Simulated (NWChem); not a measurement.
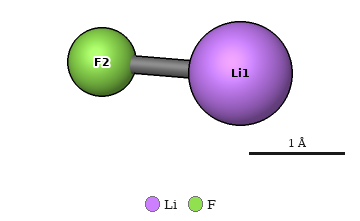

Fig. 1: The input geometry (ball-and-stick view, seen at a tilt; atoms are numbered from 1 in the order of the input). Sticks mark near contacts. Bond lengths as drawn: F–Li 1.56 Å.

**Run report: LiF, single-point calculation (part 1 of 2)**

The run: single-point calculation of LiF, multiplicity 3. Method and program: HF/cc-pVTZ, UHF (NWChem 7.3.0).

The geometry is that of the parent species in another charge or spin state. The geometry comes from this level: PBE0-D4/def2-TZVP.

### Output
```
Northwest Computational Chemistry Package (NWChem) 7.3.0
             --------------------------------------------------------

           Job information
           ---------------

    nwchem branch   = 7.3.0
    use scalapack   = T
    input           = sp.nw
    prefix          = sp.
    data base       = ./sp.db
    status          = startup
    nproc           =        1

           Memory information
           ------------------

    heap     =     28835838 doubles =      220.0 Mbytes
    stack    =    115343355 doubles =      880.0 Mbytes
    global   =    144179200 doubles =     1100.0 Mbytes (distinct from heap & stack)
    total    =    288358393 doubles =     2200.0 Mbytes
    verify   = yes
    hardfail = no

           Directory information
           ---------------------

  0 permanent = .
  0 scratch   = .

                                NWChem Input Module
                                -------------------

 Scaling coordinates for geometry "geometry" by  1.889725989
 (inverse scale =  0.529177249)

                             Geometry "geometry" -> ""
                             -------------------------

 Output coordinates in angstroms (scale by  1.889725989 to convert to a.u.)

  No.       Tag          Charge          X              Y              Z
 ---- ---------------- ---------- -------------- -------------- --------------
    1 Li                   3.0000    -0.66443000     0.21837000    -0.34495000
    2 F                    9.0000     0.66443000    -0.21837000     0.34495000

      Atomic Mass
      -----------

      Li                 7.016000
      F                 18.998400

 Effective nuclear repulsion energy (a.u.)       9.1607706624

            Nuclear Dipole moment (a.u.)
            ----------------------------
        X                 Y               Z
 ---------------- ---------------- ----------------
     7.5335438316    -2.4759567848     3.9111658786

            XYZ format geometry
            -------------------
     2
 geometry
 Li                   -0.66443000     0.21837000    -0.34495000
 F                     0.66443000    -0.21837000     0.34495000

 ==============================================================================
                                internuclear distances
 ------------------------------------------------------------------------------
       center one      |      center two      | atomic units |  angstroms
 ------------------------------------------------------------------------------
    2 F                |   1 Li               |     2.94735  |     1.55967
 ------------------------------------------------------------------------------
                         number of included internuclear distances:          1
 ==============================================================================

                      Basis "ao basis" -> "" (spherical)
                      -----
  [basis functions not shown]

 Summary of "ao basis" -> "" (spherical)
 ------------------------------------------------------------------------------
       Tag                 Description            Shells   Functions and Types
 ---------------- ------------------------------  ------  ---------------------
 Li                         cc-pVTZ                 10       30   4s3p2d1f
 F                          cc-pVTZ                 10       30   4s3p2d1f

                                 NWChem SCF Module
                                 -----------------

  ao basis        = "ao basis"
  functions       =    60
  atoms           =     2
  alpha electrons =     7
  beta  electrons =     5
  charge          =   0.00
  wavefunction    = UHF
  input vectors   = atomic
  output vectors  = ./sp.movecs
  use symmetry    = F
  symmetry adapt  = F

 Summary of "ao basis" -> "ao basis" (spherical)
 ------------------------------------------------------------------------------
       Tag                 Description            Shells   Functions and Types
 ---------------- ------------------------------  ------  ---------------------
 Li                         cc-pVTZ                 10       30   4s3p2d1f
 F                          cc-pVTZ                 10       30   4s3p2d1f

 Forming initial guess at       0.0s

      Superposition of Atomic Density Guess
      -------------------------------------

 Sum of atomic energies:        -106.84459958

      Non-variational initial energy
      ------------------------------

 Total energy =    -106.572367
 1-e energy   =    -166.650682
 2-e energy   =      50.917544
 HOMO         =      -0.664124
 LUMO         =      -0.058099

 Starting SCF solution at       0.1s

 ----------------------------------------------
         Quadratically convergent UHF

 Convergence threshold     :          1.000E-08
 Maximum no. of iterations :           80
 Integral*density screening:          1.000E-10
 ----------------------------------------------

              iter       energy          gnorm     gmax       time
             ----- ------------------- --------- --------- --------
                 1     -106.7880960276  4.55D-01  1.33D-01      0.3
                 2     -106.8043768360  1.87D-01  5.45D-02      0.4
                 3     -106.8072114486  9.78D-03  3.76D-03      0.9
                 4     -106.8072791089  4.76D-05  1.28D-05      2.1
                 5     -106.8072791093  1.02D-09  3.68D-10      4.2

       Final UHF  results
       ------------------

         Total SCF energy =   -106.807279109255
      One electron energy =   -166.074165657119
      Two electron energy =     50.106115885482
 Nuclear repulsion energy =      9.160770662383

                       Sz =      1.0000
                 Sz(Sz+1) =      2.0000
                      S^2 =      2.0035

        Time for solution =      4.1s

          Final alpha eigenvalues
          -----------------------

              1
    1  -26.5285
    2   -2.4828
    3   -1.8029
    4   -0.9664
    5   -0.8707
    6   -0.8528
    7   -0.1784
    8    0.0225
    9    0.0252
   10    0.0315
   11    0.1163
   12    0.1204
   13    0.1220
   14    0.1707
   15    0.1980
   16    0.1982
   17    0.2085

          Final beta eigenvalues
          ----------------------

              1
    1  -26.4802
    2   -2.4705
    3   -1.6079
    4   -0.8191
    5   -0.8016
    6   -0.0708
    7    0.0292
    8    0.0433
    9    0.0478
   10    0.0483
   11    0.1547
   12    0.1680
   13    0.1757
   14    0.2028
   15    0.2157
   16    0.2158
   17    0.2326

                    UHF Final Alpha Molecular Orbital Analysis
                    ------------------------------------------

 Vector    2  Occ=1.000000D+00  E=-2.482831D+00
              MO Center= -6.6D-01,  2.2D-01, -3.4D-01, r^2= 1.3D-01
   Bfn.  Coefficient  Atom+Function         Bfn.  Coefficient  Atom+Function
  ----- ------------  ---------------      ----- ------------  ---------------
     1      0.998180  1 Li s

 Vector    3  Occ=1.000000D+00  E=-1.802853D+00
              MO Center=  6.4D-01, -2.1D-01,  3.3D-01, r^2= 3.4D-01
   Bfn.  Coefficient  Atom+Function         Bfn.  Coefficient  Atom+Function
  ----- ------------  ---------------      ----- ------------  ---------------
    33      0.601097  2 F  s                 34      0.343472  2 F  s
    32      0.175169  2 F  s

 Vector    4  Occ=1.000000D+00  E=-9.664448D-01
              MO Center=  6.6D-01, -2.2D-01,  3.4D-01, r^2= 4.0D-01
   Bfn.  Coefficient  Atom+Function         Bfn.  Coefficient  Atom+Function
  ----- ------------  ---------------      ----- ------------  ---------------
    40     -0.320690  2 F  pz                39      0.297994  2 F  py
    38      0.264430  2 F  px                37     -0.256002  2 F  pz
    36      0.237884  2 F  py                35      0.211090  2 F  px
    43     -0.179904  2 F  pz                42      0.167171  2 F  py

 Vector    5  Occ=1.000000D+00  E=-8.706648D-01
              MO Center=  6.7D-01, -2.2D-01,  3.5D-01, r^2= 4.2D-01
   Bfn.  Coefficient  Atom+Function         Bfn.  Coefficient  Atom+Function
  ----- ------------  ---------------      ----- ------------  ---------------
    38      0.422149  2 F  px                35      0.338659  2 F  px
    41      0.254788  2 F  px                40      0.219166  2 F  pz
    37      0.175820  2 F  pz

 Vector    6  Occ=1.000000D+00  E=-8.528384D-01
              MO Center=  6.5D-01, -2.1D-01,  3.4D-01, r^2= 4.3D-01
   Bfn.  Coefficient  Atom+Function         Bfn.  Coefficient  Atom+Function
  ----- ------------  ---------------      ----- ------------  ---------------
    39      0.377462  2 F  py                40      0.317236  2 F  pz
    36      0.304361  2 F  py                37      0.255798  2 F  pz
    42      0.237817  2 F  py                43      0.199872  2 F  pz

 Vector    7  Occ=1.000000D+00  E=-1.784378D-01
              MO Center= -1.2D+00,  4.0D-01, -6.3D-01, r^2= 5.1D+00
   Bfn.  Coefficient  Atom+Function         Bfn.  Coefficient  Atom+Function
  ----- ------------  ---------------      ----- ------------  ---------------
     4      0.631596  1 Li s                  3      0.427323  1 Li s
     2      0.240750  1 Li s

 Vector    8  Occ=0.000000D+00  E= 2.246603D-02
              MO Center= -6.6D-01,  2.2D-01, -3.4D-01, r^2= 1.5D+01
   Bfn.  Coefficient  Atom+Function         Bfn.  Coefficient  Atom+Function
  ----- ------------  ---------------      ----- ------------  ---------------
    13     -0.576011  1 Li pz                12      0.535245  1 Li py
    11      0.474958  1 Li px

 Vector    9  Occ=0.000000D+00  E= 2.520745D-02
              MO Center= -6.8D-01,  2.2D-01, -3.5D-01, r^2= 1.6D+01
   Bfn.  Coefficient  Atom+Function         Bfn.  Coefficient  Atom+Function
  ----- ------------  ---------------      ----- ------------  ---------------
    12      0.726019  1 Li py                13      0.610178  1 Li pz

 Vector   10  Occ=0.000000D+00  E= 3.153991D-02
              MO Center=  1.6D-01, -5.2D-02,  8.2D-02, r^2= 1.8D+01
   Bfn.  Coefficient  Atom+Function         Bfn.  Coefficient  Atom+Function
  ----- ------------  ---------------      ----- ------------  ---------------
    11      0.918138  1 Li px                 4      0.495210  1 Li s
    13      0.476667  1 Li pz                 3     -0.347647  1 Li s
    12     -0.301753  1 Li py

 Vector   11  Occ=0.000000D+00  E= 1.163377D-01
              MO Center= -7.1D-01,  2.3D-01, -3.7D-01, r^2= 1.4D+01
   Bfn.  Coefficient  Atom+Function         Bfn.  Coefficient  Atom+Function
  ----- ------------  ---------------      ----- ------------  ---------------
    10     -0.880924  1 Li pz                 9      0.818578  1 Li py
    13      0.732068  1 Li pz                 8      0.726378  1 Li px
    12     -0.680258  1 Li py                11     -0.603637  1 Li px

 Vector   12  Occ=0.000000D+00  E= 1.204475D-01
              MO Center= -7.4D-01,  2.4D-01, -3.8D-01, r^2= 1.3D+01
   Bfn.  Coefficient  Atom+Function         Bfn.  Coefficient  Atom+Function
  ----- ------------  ---------------      ----- ------------  ---------------
     9      1.072787  1 Li py                10      0.901617  1 Li pz
    12     -0.870127  1 Li py                13     -0.731293  1 Li pz

 Vector   13  Occ=0.000000D+00  E= 1.220010D-01
              MO Center= -1.6D+00,  5.4D-01, -8.6D-01, r^2= 1.2D+01
   Bfn.  Coefficient  Atom+Function         Bfn.  Coefficient  Atom+Function
  ----- ------------  ---------------      ----- ------------  ---------------
     3      1.542632  1 Li s                  4     -1.504126  1 Li s
     8     -0.830362  1 Li px                11      0.690724  1 Li px
    10     -0.431096  1 Li pz                13      0.358601  1 Li pz
     2      0.298155  1 Li s                  9      0.272905  1 Li py
    12     -0.227012  1 Li py

 Vector   14  Occ=0.000000D+00  E= 1.706710D-01
              MO Center= -6.8D-01,  2.2D-01, -3.5D-01, r^2= 9.5D+00
   Bfn.  Coefficient  Atom+Function         Bfn.  Coefficient  Atom+Function
  ----- ------------  ---------------      ----- ------------  ---------------
     3      1.459034  1 Li s                  4     -1.021026  1 Li s
     8      0.911773  1 Li px                11     -0.552718  1 Li px
    10      0.473363  1 Li pz                22      0.381953  1 Li d  1
    34     -0.369143  2 F  s                  2      0.324338  1 Li s
     9     -0.299661  1 Li py                23     -0.293114  1 Li d  2

 Vector   15  Occ=0.000000D+00  E= 1.980460D-01
              MO Center= -5.9D-01,  1.9D-01, -3.1D-01, r^2= 7.3D+00
   Bfn.  Coefficient  Atom+Function         Bfn.  Coefficient  Atom+Function
  ----- ------------  ---------------      ----- ------------  ---------------
    21      0.763216  1 Li d  0              23      0.533741  1 Li d  2
    22      0.419791  1 Li d  1              19     -0.379860  1 Li d -2

 Vector   16  Occ=0.000000D+00  E= 1.981869D-01
              MO Center= -5.9D-01,  2.0D-01, -3.1D-01, r^2= 7.3D+00
   Bfn.  Coefficient  Atom+Function         Bfn.  Coefficient  Atom+Function
  ----- ------------  ---------------      ----- ------------  ---------------
    20      0.948159  1 Li d -1              19     -0.370813  1 Li d -2
    23     -0.311659  1 Li d  2              22     -0.254149  1 Li d  1
```

Cost: the NWChem run behind this (2 atoms in its input) took 4.8 s (wall time) on one thread of Intel Xeon 6975P-C (Granite Rapids). The command was `nwchem sp.nw > sp.out`. The host was shared, so the time is rough.
